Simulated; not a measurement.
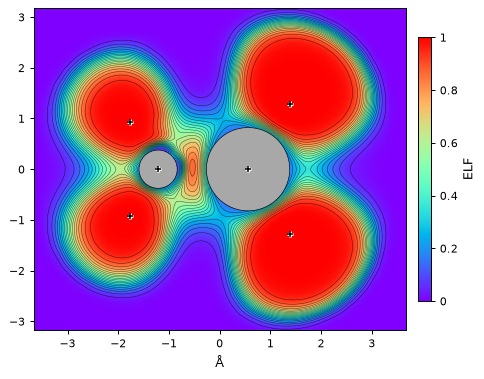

The electron localisation function on a plane through atoms (crosses mark nuclei in the plane; grey discs cover the cores).

The calculation used an electronic-structure code, RKS PBE0-D4/def2-TZVPP.

Candidates:
A. CH$_{4}$Ge···NH$_{3}$
B. H$_{6}$OSi$_{2}$···H$_{2}$S
C. CH$_{6}$BNS

### Which candidate gave the map?

Candidate A: CH$_{4}$Ge···NH$_{3}$ on the plane of atoms H9, C3 and H10, which holds Ge, C and H. C–Ge (1.78 Å): the ELF peaks at about 0.85 in the valence shell of C, 0.7 Å from its nucleus, and is about 0.55 at the midpoint. C–H (1.08 Å): the ELF climbs to about 1 towards the hydrogen, as it does in any bond to H (an ordinary covalent bond to hydrogen).

Timing: 3 timed runs behind this (PBE0-D4/def2-TZVPP; inputs of 10 to 12 atoms) took 2.4 to 3 s of wall time each, on 4 threads of Arm Neoverse V1 or Arm Neoverse V2. The hosts were shared, so the times are rough. The program was a development build.
